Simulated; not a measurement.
# Ga4As4C: geometry relaxation (part 1 of 4)

- system: Ga4As4C (slab, 9 atoms in the cell)
- method: DFT PBE+D3(BJ), scalar-relativistic, plane waves, PAW, PAW set soft_1

The run did not end well. The input holds or restrains some coordinates. Forces given for the steps count only the free coordinates. Figures and captions count atoms from 1; the log counts them from 0 in places.

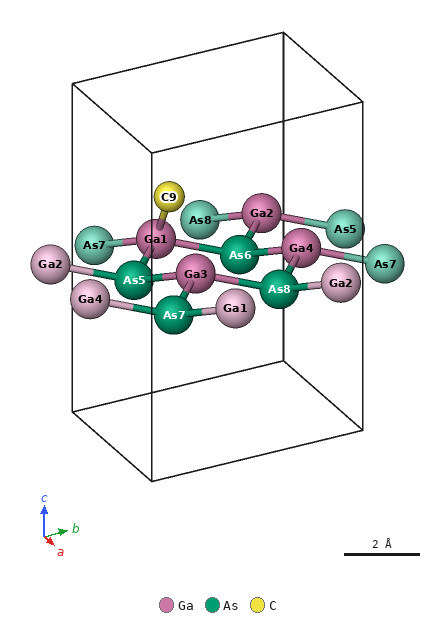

**Figure 1.** The structure as given in the input (ball-and-stick view of the cell of the calculation, with the vacuum cut short, seen slightly off an axis; neighbours outside the cell are drawn fainter; atoms are numbered from 1 in the order of the input). An atom can appear more than once, as a periodic image.

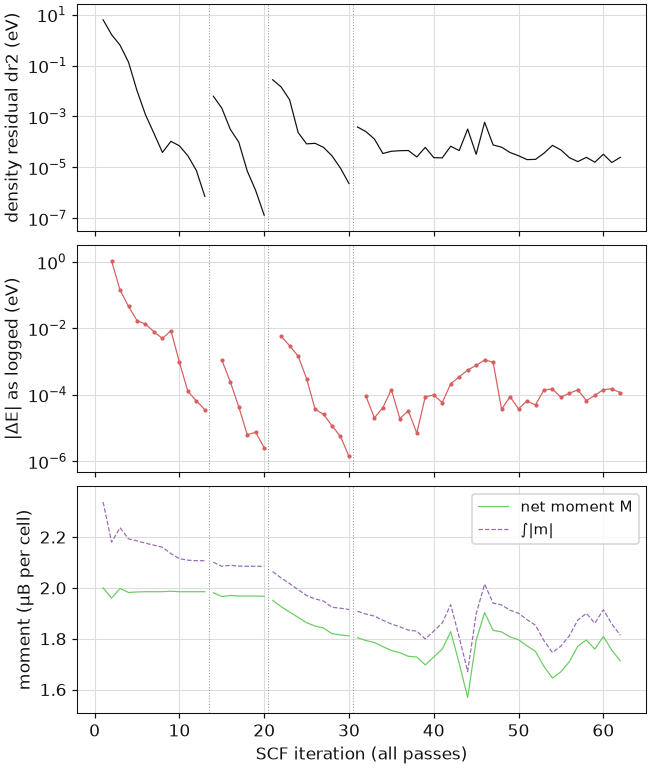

**Figure 2.** Convergence of the self-consistent field: density residual dr2, size of the energy change and magnetic moment against the SCF iteration. Dotted lines part the SCF passes that the log prints in full. The net moment goes from 2.0 to 1.7 μB per cell.

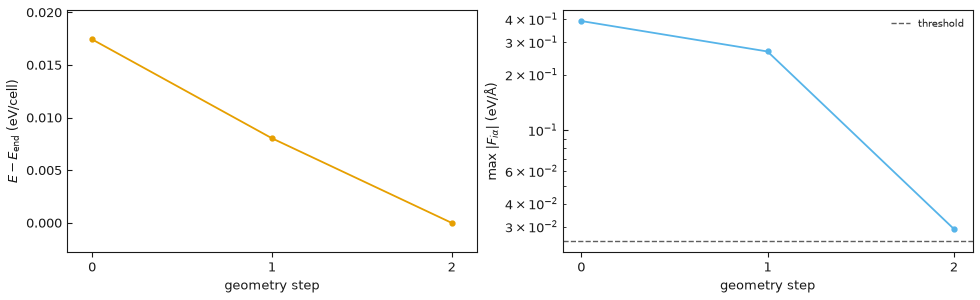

**Figure 3.** Progress of the restrained relaxation, step by step (the first geometry is step 0 here and step 1 in the log).

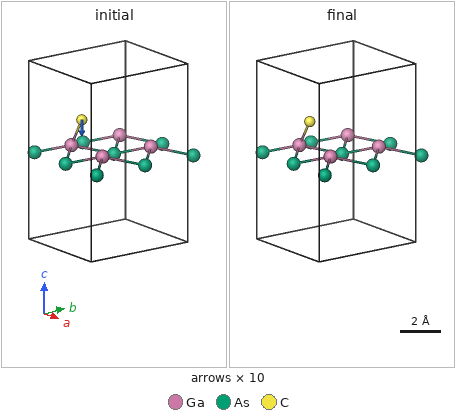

**Figure 4.** Before (left) and after (right) the restrained relaxation, at one scale (ball-and-stick view of the cell of the calculation, with the vacuum cut short, with bonded neighbours outside it, seen slightly off an axis). The blue arrows give the displacements, magnified 10 times. The run was cut off at its time limit before the relaxation converged, so the last structure is only a point on the way. The largest move is that of C9, 0.087 Å. Ga and As stay in place. The lattice vectors keep their values. Among the contacts that change: Ga1–C9 1.999 → 1.936 Å. The energy falls by 17.4 meV per cell of the calculation in 2 geometry steps. The largest force component goes from 0.39 to 0.029 eV/Å. (Atoms are counted from 1 in the order of the input.)

The input that produced these results follows, with the program's output.

Input file:
```yaml
crystal:
  lattice:
    - [8.0483014919, 0.0, 0.0]
    - [-4.0241507459, 6.9700335493, 0.0]
    - [0.0, 0.0, 16.0876032402]
  atoms:
    - { symbol: Ga, position: [0.1666666667, 0.3333333333, 0.2851638726] }
    - { symbol: Ga, position: [0.1666666667, 0.8333333333, 0.2851638726] }
    - { symbol: Ga, position: [0.6666666667, 0.3333333333, 0.2851638726] }
    - { symbol: Ga, position: [0.6666666667, 0.8333333333, 0.2851638726] }
    - { symbol: As, position: [0.3333333333, 0.1666666667, 0.248638653] }
    - { symbol: As, position: [0.3333333333, 0.6666666667, 0.248638653] }
    - { symbol: As, position: [0.8333333333, 0.1666666667, 0.248638653] }
    - { symbol: As, position: [0.8333333333, 0.6666666667, 0.248638653] }
    - { symbol: C, position: [0.3333333333, 0.3333333333, 0.3773308798], spin: 2.0 }
basis:
  ecutwfc: 420
kpoints:
  mp_grid: { grid: [6, 6, 1] }
hamiltonian:
  xc: pbe
  pseudopotentials: { kind: paw, paw: { folder: soft_1 } }
  dispersion: d3bj
scf:
  occupations: { method: gaussian, width: 0.05 }
output:
  forces: true
  eigenvalues: true
  populations: true
magnetization:
  spin_polarized: true
relax:
  adjacent_minimum: "off"
  f_tol: 0.025
  max_steps: 16
  constraints: [{ sites: [0, 1, 2, 3, 4, 5, 6, 7] }, { sites: [8], fix: xy }]
efield:
  axis: 3
  dipole_correction: true
  ramp_width: 0.04
```

Launched with:
```bash
dft run input.yaml --threads 2 --pin off --max-ram 6144MiB --backend cpu --events-out ev --progress --plain --runs-dir out
```

Log:
```
Engine: dft, aarch64-unknown-linux-gnu
Pseudopotentials: kind: paw
Pseudopotential: Ga, paw, valence charge 13, recommended cutoff 420 eV (normal), [file]
Pseudopotential: As, paw, valence charge 15, recommended cutoff 420 eV (normal), [file]
Pseudopotential: C, paw, valence charge 4, recommended cutoff 420 eV (normal), [file]
Functional definition: PBE
  parameter kappa = 0.804
  parameter beta = 0.06672455060314922
  exchange = pbe_x(kappa = kappa, mu = beta*pi^2/3)
  correlation = pbe_c(beta = beta)
Crystal: 9 atoms, lattice volume = 902.465 Å³
Basis set: ecut = 420 eV, 17639 PW (Γ), exchange–correlation on 108×108×216 points (8 copies of the dense FFT grid, shifted against one another)
Bands: 71, of which v1, the nominal top of the filled ones, is band 58 counted from 1 (57 counted from 0)
Symmetry: 1 space group operations
k-points: 20 of 36 (time reversal used)
Non-local potential: Ga, projectors of the file, l = 0: 2, l = 1: 2, l = 2: 3, l = 3: 1
Non-local potential: As, projectors of the file, l = 0: 2, l = 1: 2, l = 2: 3, l = 3: 1
Non-local potential: C, projectors of the file, l = 0: 2, l = 1: 2, l = 2: 1
PAW form: soft (Blöchl's): semilocal exchange-correlation on the pseudo side does not see the compensation charge
PAW one-centre angular grid: Ga, 590 points (default); XC on 64 Gauss nodes
PAW one-centre angular grid: As, 590 points (default); XC on 64 Gauss nodes
PAW one-centre angular grid: C, 110 points (default); XC on 64 Gauss nodes
Initial density: superposition of atomic densities (neutral atoms: chi_scale 0, normalization atom)
Starting moments: Σ|m| = 2 μB on 1 of 9 sites
Initial wavefunctions: pseudopotential atomic-orbital guess
Functional: x = pbe(κ = 0.804, μ = 0.2195149727645171), c = pbe(β = 0.06672455060314922)
SCF iter   1: F=—  HF=-34803.910029 eV  |F-HF|=—  |Δ(HF+E_count)|=         —  Δρ=1.09e-2 (↑1.07e-2 ↓1.09e-2)  dr2=6.27e0  dr2_m=9.56e-2  M=2.000 μB ∫|m|=2.338 μB  β_m=0.30  ethr=3.10e-3  p=0.000 e·Å  D=4.27e-6 V/Å  ΔV_dip=-0.00 eV  dr2_dipole=1.17e-2  V_vac-E_F(+/−)=6.36/6.36 eV  ⟨swp⟩=7.0  Hψ=11855  notcnv=0  defer=16
efield: sawtooth ramp at fractional position 0.7930 (placed from the atoms, in the widest stretch of the axis that holds none; the zero of the levels goes with the place), width 0.0400; the density the first Hamiltonian is built on has a dipole p = 0.000 e·Å; the dipole correction subtracts the counter field D = 4.27e-6 V/Å, which shifts the + side's vacuum level by -0.00 eV against the − side's; the planar-averaged density in the ramp window peaks in size at 4.7e-6 e/Å³
preconditioner: auto → Resta (q_TF=auto, 1.938 Å⁻¹)  ε∞=1.7  [insulator: Δε(μ)=0.311 eV  Ē_g=13.077 eV  σ=0.050 eV  W_gap=1.00  n_scr=110 (ndim 8)  ℏωp=10.8 eV  f_vac=0.692  D(μ)=0.00/eV (n_scr^D=0)  ε∞_Penn≈1.7  vacuum switching on, ρ_ref=1.2e-2 e/Å³]
spin=Collinear: Resta preconditioning applied to the charge; magnetization (m = ρ↑ − ρ↓) channel mixes plain (no charge-response kernel on spin).
SCF iter   2: F=—  HF=-34802.853626 eV  |F-HF|=—  |Δ(HF+E_count)|=    1.06e0  Δρ=7.61e-3 (↑7.61e-3 ↓6.14e-3)  dr2=1.64e0  dr2_m=7.63e-2  M=1.960 μB ∫|m|=2.180 μB  β_m=0.30  ethr=3.10e-3  p=-0.080 e·Å  D=-1.61e-2 V/Å  ΔV_dip=0.26 eV  dr2_dipole=5.67e-2  V_vac-E_F(+/−)=5.67/5.41 eV  ⟨swp⟩=3.0  Hψ=4311  notcnv=0  defer=284  κ⁻¹=1.0e0(r=1)
SCF iter   3: F=—  HF=-34802.713162 eV  |F-HF|=—  |Δ(HF+E_count)|=   1.40e-1  Δρ=4.85e-3 (↑4.85e-3 ↓4.73e-3)  dr2=6.28e-1  dr2_m=3.94e-2  M=1.998 μB ∫|m|=2.237 μB  β_m=0.30  ethr=1.42e-3  p=0.060 e·Å  D=1.21e-2 V/Å  ΔV_dip=-0.19 eV  dr2_dipole=1.46e-2  V_vac-E_F(+/−)=5.37/5.56 eV  ⟨swp⟩=3.0  Hψ=3568  notcnv=0  defer=275  κ⁻¹=1.4e-1(r=2)
SCF iter   4: F=—  HF=-34802.668007 eV  |F-HF|=—  |Δ(HF+E_count)|=   4.52e-2  Δρ=3.25e-3 (↑3.25e-3 ↓2.59e-3)  dr2=1.35e-1  dr2_m=2.68e-2  M=1.982 μB ∫|m|=2.193 μB  β_m=0.30  ethr=5.42e-4  p=0.004 e·Å  D=8.97e-4 V/Å  ΔV_dip=-0.01 eV  dr2_dipole=8.30e-5  V_vac-E_F(+/−)=5.11/5.12 eV  ⟨swp⟩=2.7  Hψ=3437  notcnv=0  defer=277  κ⁻¹=1.5e-2(r=3)
SCF iter   5: F=—  HF=-34802.685039 eV  |F-HF|=—  |Δ(HF+E_count)|=   1.70e-2  Δρ=1.61e-3 (↑1.61e-3 ↓1.42e-3)  dr2=1.03e-2  dr2_m=1.58e-2  M=1.984 μB ∫|m|=2.185 μB  β_m=0.30  ethr=1.16e-4  p=-0.017 e·Å  D=-3.49e-3 V/Å  ΔV_dip=0.06 eV  dr2_dipole=9.97e-5  V_vac-E_F(+/−)=4.96/4.90 eV  ⟨swp⟩=2.3  Hψ=3500  notcnv=0  defer=277  κ⁻¹=6.9e-4(r=4)
SCF iter   6: F=—  HF=-34802.698352 eV  |F-HF|=—  |Δ(HF+E_count)|=   1.33e-2  Δρ=1.14e-3 (↑1.14e-3 ↓1.10e-3)  dr2=1.17e-3  dr2_m=1.01e-2  M=1.985 μB ∫|m|=2.176 μB  β_m=0.30  ethr=8.89e-6  p=-0.009 e·Å  D=-1.75e-3 V/Å  ΔV_dip=0.03 eV  dr2_dipole=2.45e-6  V_vac-E_F(+/−)=4.93/4.90 eV  ⟨swp⟩=2.1  Hψ=3738  notcnv=0  defer=275  κ⁻¹=1.3e-4(r=5)
SCF iter   7: F=—  HF=-34802.706174 eV  |F-HF|=—  |Δ(HF+E_count)|=   7.82e-3  Δρ=9.00e-4 (↑9.00e-4 ↓8.89e-4)  dr2=2.17e-4  dr2_m=6.55e-3  M=1.985 μB ∫|m|=2.168 μB  β_m=0.30  ethr=1.01e-6  p=-0.009 e·Å  D=-1.82e-3 V/Å  ΔV_dip=0.03 eV  dr2_dipole=2.23e-6  V_vac-E_F(+/−)=4.93/4.90 eV  ⟨swp⟩=2.1  Hψ=3792  notcnv=0  defer=272  κ⁻¹=1.1e-5(r=6)
SCF iter   8: F=—  HF=-34802.711084 eV  |F-HF|=—  |Δ(HF+E_count)|=   4.91e-3  Δρ=7.31e-4 (↑7.31e-4 ↓7.23e-4)  dr2=3.88e-5  dr2_m=4.36e-3  M=1.985 μB ∫|m|=2.160 μB  β_m=1.20  ethr=1.87e-7  p=-0.007 e·Å  D=-1.48e-3 V/Å  ΔV_dip=0.02 eV  dr2_dipole=3.76e-7  V_vac-E_F(+/−)=4.92/4.90 eV  ⟨swp⟩=2.6  Hψ=5102  notcnv=0  defer=272
Mixer restart at iter 8: flushing history
spin-set hold released at iteration 8 (site moments contracting): the magnetisation degrees of freedom join the quasi-Newton model from the next iteration; the mixer history was flushed
SCF iter   9: F=—  HF=-34802.719591 eV  |F-HF|=—  |Δ(HF+E_count)|=   8.51e-3  Δρ=2.32e-4 (↑2.32e-4 ↓2.21e-4)  dr2=1.06e-4  dr2_m=4.02e-4  M=1.987 μB ∫|m|=2.135 μB  β_m=1.20  ethr=1.35e-8  p=-0.008 e·Å  D=-1.56e-3 V/Å  ΔV_dip=0.03 eV  dr2_dipole=4.24e-6  V_vac-E_F(+/−)=4.93/4.90 eV  ⟨swp⟩=16.6  Hψ=16695  notcnv=0  κ⁻¹=1.0e0(r=1)
density mixer auto → broyden: gapped, with many states about μ (density of states about μ 0.33 of a free-electron gas's, 110 screened modes)
SCF iter  10: F=—  HF=-34802.720541 eV  |F-HF|=—  |Δ(HF+E_count)|=   9.50e-4  Δρ=7.34e-5 (↑7.34e-5 ↓5.72e-5)  dr2=7.05e-5  dr2_m=1.69e-5  M=1.985 μB ∫|m|=2.115 μB  β_m=1.20  ethr=3.35e-8  p=-0.010 e·Å  D=-1.91e-3 V/Å  ΔV_dip=0.03 eV  dr2_dipole=6.65e-8  V_vac-E_F(+/−)=4.93/4.90 eV  ⟨swp⟩=3.0  Hψ=5632  notcnv=0  κ⁻¹=5.6e-2(r=2)
SCF iter  11: F=—  HF=-34802.720666 eV  |F-HF|=—  |Δ(HF+E_count)|=   1.25e-4  Δρ=3.27e-5 (↑2.67e-5 ↓3.27e-5)  dr2=2.86e-5  dr2_m=4.23e-7  M=1.985 μB ∫|m|=2.109 μB  β_m=1.20  ethr=3.35e-8  p=-0.010 e·Å  D=-1.91e-3 V/Å  ΔV_dip=0.03 eV  dr2_dipole=1.05e-6  V_vac-E_F(+/−)=4.93/4.90 eV  ⟨swp⟩=2.2  Hψ=3304  notcnv=0  κ⁻¹=1.5e-2(r=3)
SCF iter  12: F=—  HF=-34802.720731 eV  |F-HF|=—  |Δ(HF+E_count)|=   6.53e-5  Δρ=1.70e-5 (↑1.66e-5 ↓1.70e-5)  dr2=7.59e-6  dr2_m=1.54e-7  M=1.985 μB ∫|m|=2.107 μB  β_m=1.20  ethr=1.35e-8  p=-0.010 e·Å  D=-2.06e-3 V/Å  ΔV_dip=0.03 eV  dr2_dipole=4.98e-8  V_vac-E_F(+/−)=4.93/4.90 eV  ⟨swp⟩=8.6  Hψ=10968  notcnv=0  κ⁻¹=3.3e-3(r=4)
SCF iter  13: F=-34802.720772 eV  HF=-34802.720767 eV  |F-HF|=5.27e-6  |Δ(HF+E_count)|=   3.54e-5  Δρ=5.66e-6 (↑5.12e-6 ↓5.66e-6)  dr2=7.25e-7  dr2_m=2.73e-8  M=1.985 μB ∫|m|=2.107 μB  ethr=6.54e-9  p=-0.010 e·Å  D=-2.08e-3 V/Å  ΔV_dip=0.03 eV  dr2_dipole=6.40e-9  V_vac-E_F(+/−)=4.93/4.90 eV  ⟨swp⟩=6.3  Hψ=9714  notcnv=0
SCF 1 converged in 13 iterations: F = -34802.720772 eV  dr2 = 7.25e-7
  greatest PAW one-centre occupation: 0.999 electrons in one spin orbital (limit 2), on the As atom at site 4 (counted from 0), in its partial waves of l = 2
relax step   1: F+E_penalty+E_count = -34802.72077194 eV  Δ(F+E_penalty+E_count) = +0.000e0 eV  max|allowed force component| = 3.912e-1 eV/Å  Δτ_max = 0.0000 Å  (13 SCF iters, dr2 threshold 1.56e-5 eV, accepted)
Initial density: handed on by an earlier stage of this run
Starting moments: Σ|m| = 2 μB on 1 of 9 sites; this step starts from the density that it was given
Initial wavefunctions: those handed on with the density
iter 1 solved again at ethr=5.31e-6 eV; its pass at ethr=3.10e-3 eV (dr2=6.16e-3 eV) is discarded
```

The PBE+D3(BJ) relaxation behind this (9 atoms in its input) was stopped at its time limit after 15 min of wall time on 2 threads of Arm Neoverse V2, with a peak memory of 4.4 GiB. The host was shared, and the program was a development build.
